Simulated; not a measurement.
# TeWS monolayer, Janus under uniaxial strain along a, the zigzag direction, with the width clamped

Wanted: the shifts of the zone-centre modes of TeWS monolayer, Janus with strain.

Calculated with an electronic-structure code; DFT PBEsol, scalar-relativistic, plane waves, PAW; PAW set soft_1.

## Step 1: The structure

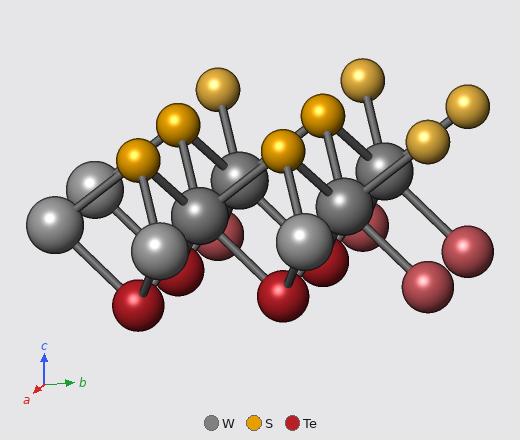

Start, viewed slightly off an axis; tungsten grey, sulfur orange, tellurium red. 2×2×1 cells are drawn. Some periodic images of atoms are drawn too.

The cell holds 3 atoms: 1 W, 1 S and 1 Te. Cell: a = 3.300 Å, b = 3.300 Å, c = 30.400 Å, α = 90.0°, β = 90.0°, γ = 120.0°. Vacuum lies along c. The height across the vacuum is the one that the program set for its solve, not the one typed.

## Step 2: A rough relaxation first

A rough relaxation comes first, because large forces or stress need no tight tolerances yet. The program lengthens the typed cell of 20.0 Å along the normal to 30.4 Å, as its cut-off of the electrostatics needs, and moves no atom.

input.yaml

```yaml
crystal:
  lattice:
    - [3.3, 0.0, 0.0]
    - [-1.65, 2.85788, 0.0]
    - [0.0, 0.0, 20.0]
  atoms:
    - { symbol: W, position: [0.333333, 0.666667, 0.5] }
    - { symbol: S, position: [0.666667, 0.333333, 0.58] }
    - { symbol: Te, position: [0.666667, 0.333333, 0.415] }
  periodic: [true, true, false]
kpoints:
  mp_grid: { grid: [9, 9, 1] }
hamiltonian:
  xc: pbesol
  pseudopotentials: { kind: paw, paw: { folder: soft_1 }, xc_functional: pbe }
scf:
  occupations: { method: gaussian, width: 0.1 }
output:
  forces: true
  stress: true
  eigenvalues: true
relax:
  adjacent_minimum: "off"
  f_tol: 0.05
  max_steps: 80
  cell: { stress_2d_tol: 0.02 }
```

Command:

```console
> dft run input.yaml --threads 4 --pin off --max-ram 16384MiB --backend cpu --events-out ev --progress --plain --runs-dir out
```

Numbers of over 12 decimals in the logs are rounded to 6 here.

The log of the run:

```text
[...]
F+E_penalty+E_count = -18045.30418816 eV   max|allowed force component| = 1.951e-2 eV/Å   (the final SCF, on the basis selected at the relaxed cell)
  cell:  # Å, volume = 289.4482 Å³
    - [3.315762, 0, 0]
    - [-1.657881, 2.871534, 0]
    - [0, 0, 30.4]
  atoms:
    - { symbol: W, position: [0.333333, 0.666667, 0.332550] }
    - { symbol: S, position: [0.666667, 0.333333, 0.381180] }
    - { symbol: Te, position: [0.666667, 0.333333, 0.269822] }
[key lines of the parts left out:]
SCF converged after 9 iterations
Free energy (F): -18045.304188 eV
Fermi energy:    -4.394749 eV
P = ½ c Tr σ = -0.0093 N/m
```

Elapsed: 15 s, on 4 threads of Arm Neoverse V2, shared host; peak memory 0.59 GiB.

The steps of the relaxation:

```
step  energy less that of the first step (eV)  largest force component (eV/Å)  volume (Å³)
   1                                   0.0000                          5.1320       286.70
   2                                  -0.2610                          2.3241       289.81
   3                                  -0.4329                          0.6495       291.22
   4                                  -0.4470                          0.2225       289.15
   5                                  -0.4487                          0.0195       289.45
  6*                                  -0.4489                          0.0195       289.45
```

Relaxation steps marked * repeat the geometry before them on a plane-wave basis chosen anew for their cell, so energy and pressure can jump there.

The run keeps the 6 symmetry operations that it works with, so distortions that break them were not tested.

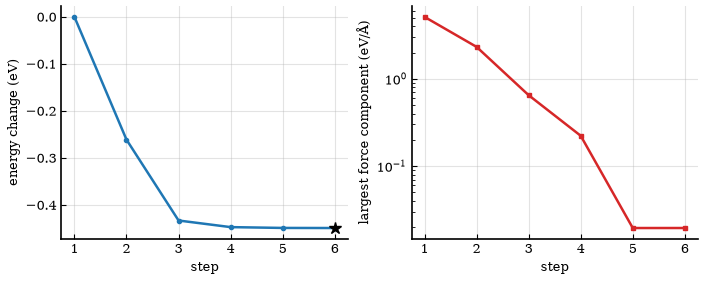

Energy and largest force along the relaxation. Stars mark steps on a basis chosen anew.

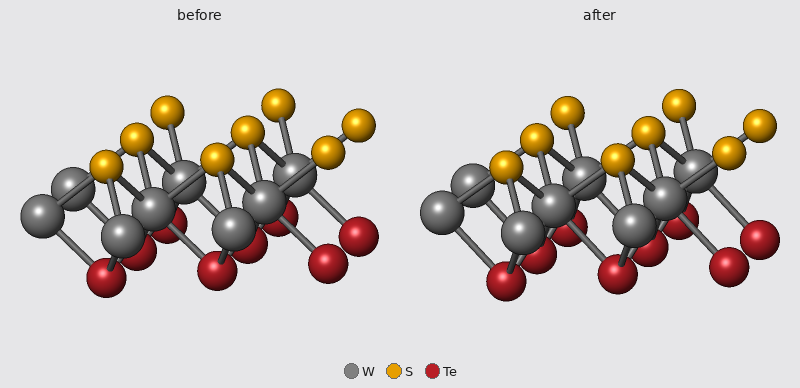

Before and after, at one scale.

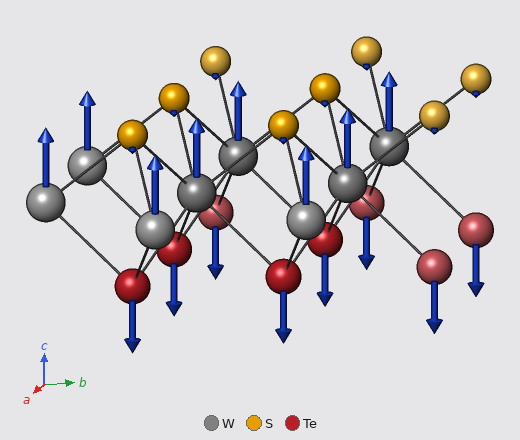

Displacements in the relaxation, exaggerated, measured against the changing cell; the longest in the cell stands for 0.11 Å. 2×2×1 cells are drawn. Some periodic images of atoms are drawn too.

```csv
cell as run,before,after,change
a (Å),3.300,3.316,+0.5 %
b (Å),3.300,3.316,+0.5 %
```

The atoms that moved most (Å, along periodic axes as changes of fractional coordinates times the final cell, across vacuum about the mean position):

| atom | dx | dy | dz | length |
| --- | --- | --- | --- | --- |
| W1 | 0.000 | 0.000 | 0.110 | 0.110 |
| Te3 | 0.000 | 0.000 | -0.097 | 0.097 |
| S2 | 0.000 | 0.000 | -0.012 | 0.012 |

Final coordinates:

```
W S Te
1.0
     3.31576    0.00000    0.00000
    -1.65788    2.87153    0.00000
     0.00000    0.00000   30.40000
W S Te
1 1 1
Direct
  0.33333 0.66667 0.33255
  0.66667 0.33333 0.38118
  0.66667 0.33333 0.26982
```

Numbers from this step:

| Item | Value |
| --- | --- |
| gap on the k-mesh | 1.400 eV |
| area per atom | 3.174 Å² |

The relaxation ends with a largest force component of 0.020 eV/Å.

## Step 3: Relaxation

Harmonic phonons are second derivatives at a point where the forces vanish, and they are wanted at zero stress, so atoms and cell are relaxed first.

input.yaml, the sections that differ from step 2:

```yaml
crystal:
  lattice:
    - [3.3157619919, 0.0, 0.0]
    - [-1.657880996, 2.8715341179, 0.0]
    - [0.0, 0.0, 30.4]
  atoms:
    - { symbol: W, position: [0.3333333333, 0.6666666667, 0.3325503201] }
    - { symbol: S, position: [0.6666666667, 0.3333333333, 0.3811803186] }
    - { symbol: Te, position: [0.6666666667, 0.3333333333, 0.2698219929] }
  periodic: [true, true, false]
scf:
  occupations: { method: gaussian, width: 0.02 }
relax:
  adjacent_minimum: "off"
  f_tol: 0.005
  max_steps: 80
  cell: { stress_2d_tol: 0.02 }
# kpoints, hamiltonian, output: as in step 2
```

The log of the run:

```text
[...]
Crystal: 3 atoms, lattice volume = 289.448 Å³
Basis set: ecut = 420 eV, 5777 PW (Γ), exchange–correlation on 48×48×432 points (8 copies of the dense FFT grid, shifted against one another)
Bands: 22, of which v1, the nominal top of the filled ones, is band 18 counted from 1 (17 counted from 0)
Symmetry: 6 space group operations
[...]
k-points: 12 of 81 (time reversal used)
[...]
° read free of the cell's end (the report's vacuum.weakly_bound_levels)
--- Relaxed structure (3 steps of the walk, 2 accepted, 1 SCFs on fresh bases) ---
[...]
cell:  # Å, volume = 289.5676 Å³
    - [3.316446, 2.8873340754881352e-11, 0]
    - [-1.658223, 2.872126, 0]
    - [0, 0, 30.4]
  atoms:
    - { symbol: W, position: [0.333333, 0.666667, 0.332543] }
    - { symbol: S, position: [0.666667, 0.333333, 0.381142] }
    - { symbol: Te, position: [0.666667, 0.333333, 0.269868] }
[key lines of the parts left out:]
SCF converged after 8 iterations
Free energy (F): -18045.304205 eV
Fermi energy:    -4.393223 eV
P = ½ c Tr σ = -0.0021 N/m
```

The job ended after 11 s (4 threads; peak memory 0.59 GiB; 39 s of CPU time).

Little changed from the start: no atom moved by 0.005 Å and no cell edge by 0.1 %.

This step gave:

| Item | Value |
| --- | --- |
| gap on the k-mesh | 1.391 eV |
| area per atom | 3.175 Å² |

## Step 4: Tight relaxation

Phonons need small forces and stress, so the relaxation is finished with tight tolerances on 9×9×1 k points.

input.yaml

```yaml
crystal:
  lattice:
    - [3.3164456352, 0.0, 0.0]
    - [-1.6582228176, 2.8721261703, 0.0]
    - [0.0, 0.0, 30.4]
  atoms:
    - { symbol: W, position: [0.3333333333, 0.6666666667, 0.3325429555] }
    - { symbol: S, position: [0.6666666667, 0.3333333333, 0.38114203] }
    - { symbol: Te, position: [0.6666666667, 0.3333333333, 0.2698676461] }
  periodic: [true, true, false]
kpoints:
  mp_grid: { grid: [9, 9, 1] }
hamiltonian:
  xc: pbesol
  pseudopotentials: { kind: paw, paw: { folder: soft_1 }, xc_functional: pbe }
scf:
  occupations: { method: fixed }
output:
  forces: true
  stress: true
  eigenvalues: true
  write_density: true
  write_potential: true
  elf: true
  volumetric_format: npy
relax:
  adjacent_minimum: "off"
  f_tol: 0.001
  max_steps: 60
  cell: { stress_2d_tol: 0.002 }
```

The log of the run:

```text
[...]
Crystal: 3 atoms, lattice volume = 289.568 Å³
Basis set: ecut = 420 eV, 5777 PW (Γ), exchange–correlation on 48×48×432 points (8 copies of the dense FFT grid, shifted against one another)
Bands: 22, of which v1, the nominal top of the filled ones, is band 18 counted from 1 (17 counted from 0)
Symmetry: 6 space group operations
[...]
k-points: 12 of 81 (time reversal used)
[...]
° read free of the cell's end (the report's vacuum.weakly_bound_levels)
--- Relaxed structure (2 steps of the walk, 2 accepted, 1 SCFs on fresh bases) ---
[...]
cell:  # Å, volume = 289.5653 Å³
    - [3.316432, 0, 0]
    - [-1.658216, 2.872114, 0]
    - [0, 0, 30.4]
  atoms:
    - { symbol: W, position: [0.333333, 0.666667, 0.332544] }
    - { symbol: S, position: [0.666667, 0.333333, 0.381141] }
    - { symbol: Te, position: [0.666667, 0.333333, 0.269868] }
[key lines of the parts left out:]
SCF converged after 11 iterations
Free energy (F): -18045.304206 eV
Fermi energy:    -5.088192 eV
P = ½ c Tr σ = -0.0003 N/m
```

Wall time 8.8 s (4 threads); peak memory 0.6 GiB; 32 s of CPU time.

Little changed from the start: no atom moved by 0.005 Å and no cell edge by 0.1 %.

This step gave:

```
gap on the k-mesh : 1.390 eV
```

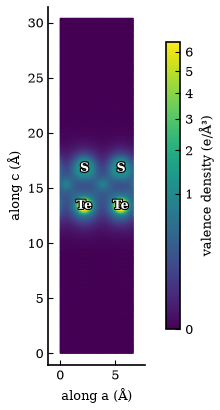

Valence density in the ac plane at fractional y = 0.333, with atoms of S and Te within 0.2 Å of it. It is the smooth field of the valence electrons, not physical close to the nuclei. The colour scale is stretched toward low values.

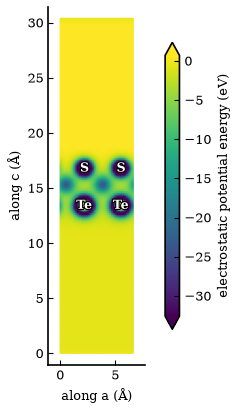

Electrostatic potential energy in the ac plane at fractional y = 0.333, with atoms of S and Te within 0.2 Å of it. With pseudopotentials it is smooth inside the atoms' cores, unlike the true potential.

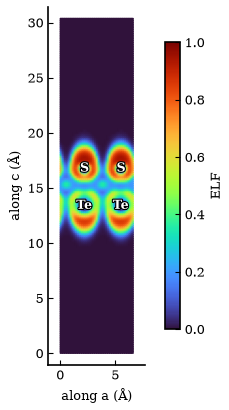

ELF in the ac plane at fractional y = 0.333, with atoms of S and Te within 0.2 Å of it. It is the smooth field of the valence electrons, not physical close to the nuclei.

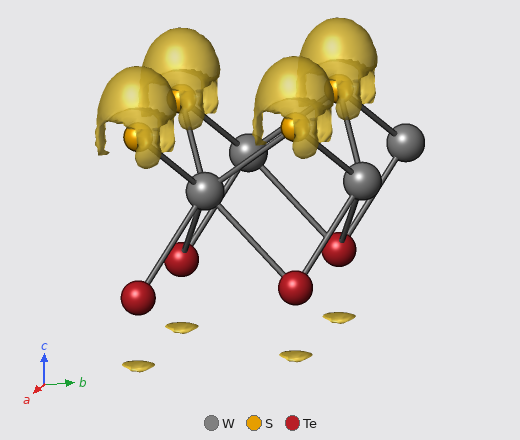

Surface of ELF = 0.85. 2×2×1 cells are drawn.

The largest force component left is 0.55 meV/Å, within the tolerances set.

## Step 5: Modes at rest

Phonons follow from the second derivative of the energy, found here by linear response.

The modes at rest are the reference of the series.

input.yaml, the sections that differ from step 4:

```yaml
crystal:
  lattice:
    - [3.3164321266, 0.0, 0.0]
    - [-1.6582160633, 2.8721144715, 0.0]
    - [0.0, 0.0, 30.4]
  atoms:
    - { symbol: W, position: [0.3333333333, 0.6666666667, 0.3325443826] }
    - { symbol: S, position: [0.6666666667, 0.3333333333, 0.381140503] }
    - { symbol: Te, position: [0.6666666667, 0.3333333333, 0.2698677459] }
  periodic: [true, true, false]
output:
  eigenvalues: true
phonons:
  method: dfpt
# kpoints, hamiltonian, scf: as in step 4
# relax: removed
```

The log of the run:

```text
[...]
Crystal: 3 atoms, lattice volume = 289.565 Å³
Basis set: ecut = 420 eV, 5777 PW (Γ), exchange–correlation on 48×48×432 points (8 copies of the dense FFT grid, shifted against one another)
Bands: 22, of which v1, the nominal top of the filled ones, is band 18 counted from 1 (17 counted from 0)
Symmetry: 6 space group operations
k-points: 25 of 81 (irreducible under 2 space group operations, time reversal used)
[...]
SCF iter   1: F=—  HF=-18045.852722 eV  |F-HF|=—  |Δ(HF+E_count)|=         —  Δρ=1.69e-2  dr2=3.59e0  ethr=3.10e-3  ⟨swp⟩=7.4  Hψ=3373  notcnv=0  defer=44
[...]
SCF iter  13: F=-18045.304206 eV  HF=-18045.304206 eV  |F-HF|=1.46e-11  |Δ(HF+E_count)|=  1.13e-10  Δρ=9.72e-8  dr2=4.14e-11  ethr=1.00e-12  ⟨swp⟩=20.6  Hψ=6868  notcnv=0
SCF 1 converged in 13 iterations: F = -18045.304206 eV  dr2 = 4.14e-11
[...]
DFPT response loops at Γ: preconditioner auto → none (the input reference at scf.mixing.eps_inf says where Resta's filter doesn't serve); β = 0.50; Broyden in place of MSR1
SCF converged after 13 iterations
Free energy (F): -18045.304206 eV
[...]
Internal energy: -18045.304206 eV  (E = F + TS)
E sigma→0 (E₀):  -18045.304206 eV
Fermi energy:    -5.088206 eV
[...]
--- Band table (eV; the first three rows and the last of 25) ---
  k-point 0: bands = [... 14 lower, -7.8847, -5.9754, -5.9754, -5.0882, -2.2821 (-2.2821°), -2.2821 (-2.2821°), -1.3611, -1.2205]
  k-point 1: bands = [... 14 lower, -7.7156, -6.3311, -6.1396, -5.1694, -2.5041, -2.1997 (-2.1997°), -2.1889, -1.3857]
  k-point 2: bands = [... 14 lower, -7.8916, -6.9831, -6.2459, -5.6727, -3.3939, -2.5158, -2.1790, -1.1740]
  k-point 24: bands = [... 14 lower, -8.5804, -7.9419, -6.8898, -5.7028, -3.6398, -2.6442, -2.0880, -0.9128]
  ° read free of the cell's end (the report's vacuum.weakly_bound_levels)
--- Phonons (Γ-DFPT): 6 representative perturbations + reference, on 25 of 81 k-points (Σ response iterations 27) ---
  k mesh reduced under 2 symmetry operations, with k and −k counted as one. Each operation leaves every solved perturbation unchanged. A smaller set is not used because it would not reduce the number of displacements times k-points to solve
  ASR residual: 7.685e-5 → 0.000e0 eV/Å²; symmetrization residual: 1.527e-5 eV/Å²
  ASR residual per site (eV/Å²): 3.74e-5 6.68e-5 7.68e-5
  Γ frequencies (cm⁻¹): 0.00 0.00 0.00 153.22 153.22 217.99 319.16 319.16 396.09
  non-analytic LO–TO correction: not included (Born effective charges unavailable; polar crystals: no LO–TO splitting at Γ)
```

Run time: 32 s. Hardware: 4 threads; peak memory 1 GiB; 2 min of CPU time.

In the SCF lines HF is the Harris–Foulkes energy and dr2 the Hartree energy of the density residual, in eV; the loop may stop once dr2 is under the threshold and the program's other checks hold. Hψ counts applications of the Hamiltonian.

Numbers from this step:

```yaml
sum_rule_residual_before_enforcement: 7.68e-5 eV/Å²
point_group: 3m
highest_optical_mode_at_the_zone_centre_no_lo_to_term: 396.1 cm⁻¹
lowest_optical_zone_centre_mode: 153.2 cm⁻¹
```

Without the LO-TO term. Patterns of degenerate modes are one choice out of their space. Modes at Γ, with each element's share of the kinetic energy:

```
mode  frequency (cm⁻¹)  symmetry  W %  S %  Te %
   1               0.0  acoustic   54    9    37
   2               0.0  acoustic   54    9    37
   3               0.0  acoustic   54    9    37
   4             153.2         E   27   11    62
   5             153.2         E   27   11    62
   6             218.0        A1   31    6    63
   7             319.2         E   20   80     1
   8             319.2         E   20   80     1
   9             396.1        A1   16   84     0
```

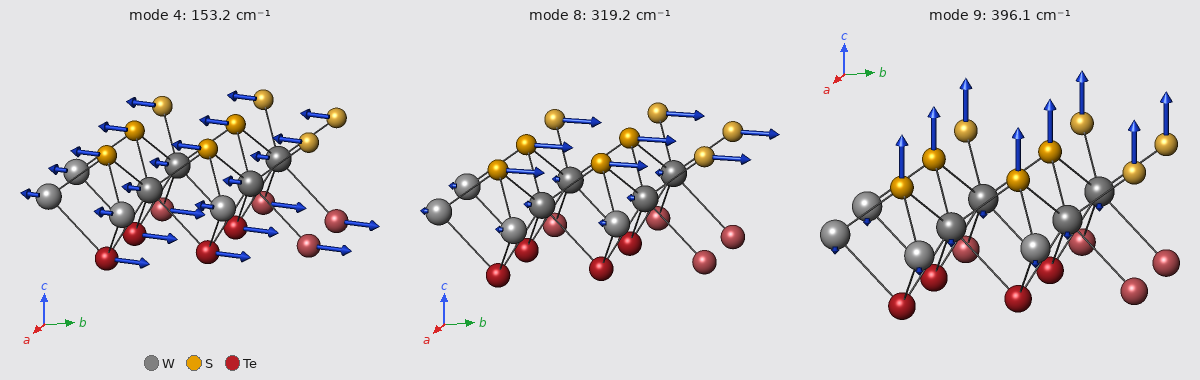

Displacement patterns of modes 4, 8 and 9 at Γ; arrows are exaggerated. 2×2×1 cells are drawn. Some periodic images of atoms are drawn too.

Before it was imposed, the acoustic sum rule was missed by 7.7e-5 eV/Å². Small misses are needed for a sound result but don't prove that mesh and cutoff are converged. The lowest optical mode is real, 153 cm⁻¹.

## Step 6: A member of the series: uniaxial strain of +5 % along a, the zigzag direction, with the width clamped

The cell takes a uniaxial strain of +5 % along a, the zigzag direction, with the width clamped. The cell is held, and the atoms relax in it.

input.yaml, the sections that differ from step 5:

```yaml
crystal:
  lattice:
    - [3.482253733, 0.0, 0.0]
    - [-1.7411268665, 2.8721144715, 0.0]
    - [0.0, 0.0, 30.4]
  atoms:
    - { symbol: W, position: [0.3313662257, 0.6627324514, 0.3325141059] }
    - { symbol: S, position: [0.6678046332, 0.3356092664, 0.38027855] }
    - { symbol: Te, position: [0.6674958077, 0.3349916155, 0.2707599754] }
  periodic: [true, true, false]
scf:
  occupations: { method: gaussian, width: 0.02 }
output:
  forces: true
  stress: true
  eigenvalues: true
relax:
  adjacent_minimum: "off"
  f_tol: 0.001
  max_steps: 60
# kpoints, hamiltonian: as in step 5
# phonons: removed
```

The log of the run:

```text
[...]
--- Relaxed structure (5 steps of the walk, 4 accepted, 0 SCFs on fresh bases) ---
  F+E_penalty+E_count = -18045.22350878 eV   max|allowed force component| = 3.683e-5 eV/Å
  cell:  # Å, volume = 304.0435 Å³
    - [3.482253733, 0.0, 0.0]
    - [-1.7411268665, 2.8721144715, 0.0]
    - [0.0, 0.0, 30.4]
  atoms:
    - { symbol: W, position: [0.330868, 0.661736, 0.332510] }
    - { symbol: S, position: [0.668070, 0.336139, 0.380063] }
    - { symbol: Te, position: [0.667729, 0.335458, 0.270980] }
[key lines of the parts left out:]
SCF converged after 5 iterations
Free energy (F): -18045.223509 eV
Fermi energy:    -4.503643 eV
P = ½ c Tr σ = -3.0918 N/m
```

The job ended after 20 s (4 threads; peak memory 0.66 GiB; 77 s of CPU time).

The steps of the relaxation:

```csv
step,energy less that of the first step (eV),largest force component (eV/Å)
1,0.0000,0.1058
2,0.0029,0.3057
3,-0.0008,0.0128
4,-0.0008,0.0040
5,-0.0008,0.0000
```

Relaxation step 2 was tried and not accepted.

Forces are held to the 2 operations that the run works with; a distortion that breaks them can't arise in this run.

The relaxed structure:

```
W S Te
1.0
     3.48225    0.00000    0.00000
    -1.74113    2.87211    0.00000
     0.00000    0.00000   30.40000
W S Te
1 1 1
Cartesian
  0.0000 1.9006 10.1083
  1.7411 0.9654 11.5539
  1.7411 0.9635 8.2378
```

This step gave:

```
gap on the k-mesh : 0.8615 eV
area per atom     : 3.334 Å²
```

The largest force component left is 0.038 meV/Å.

(Part 1 of 2 ends here.)

[Logs are printed without paths, hosts, clocks, repeated set-up lines and the standing remarks that a program may print on its own settings, such as how far it seeks lower states.]

[Hosts, paths, dates, database ids (printed as entryN), source tags and the programs' standing remarks are cut or masked in the printed files.]
